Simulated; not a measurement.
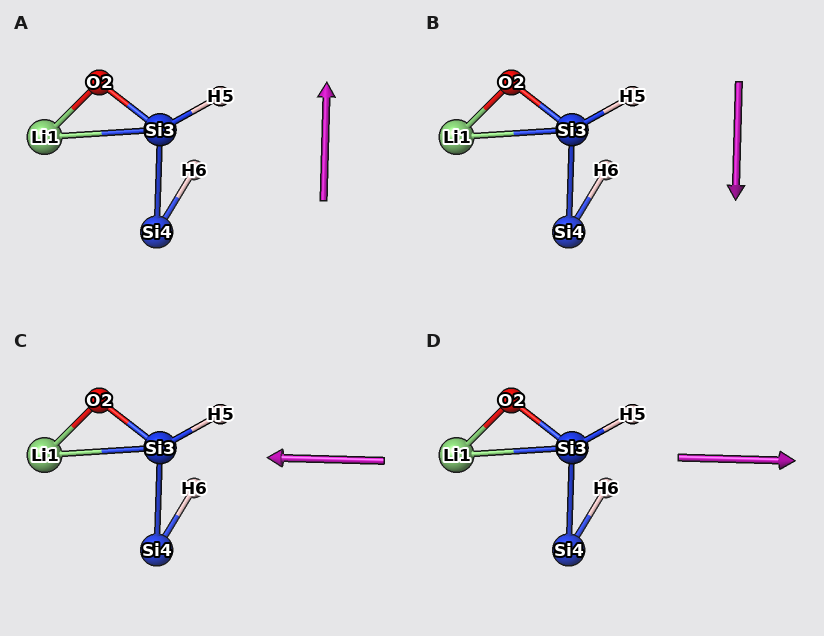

The same molecule four times, each with an arrow. Charge 0, doublet. Computed geometry: PBE0-D4/def2-TZVP optimisation. No frequency run is at hand to confirm it as a minimum. Level of theory: UKS PBE0-D4/def2-TZVP.

### Which arrow points along the dipole moment, from the negative to the positive end?

C. The dipole moment is 3.84 D; it points from the side of H5 to the side of Li1 (the outermost atoms at the two ends).

Run time: the PBE0-D4/def2-TZVP run behind this (6 atoms in its input) took 42 s (wall time) on 2 threads of Arm Neoverse V2. The host was shared, and the program was a development build.
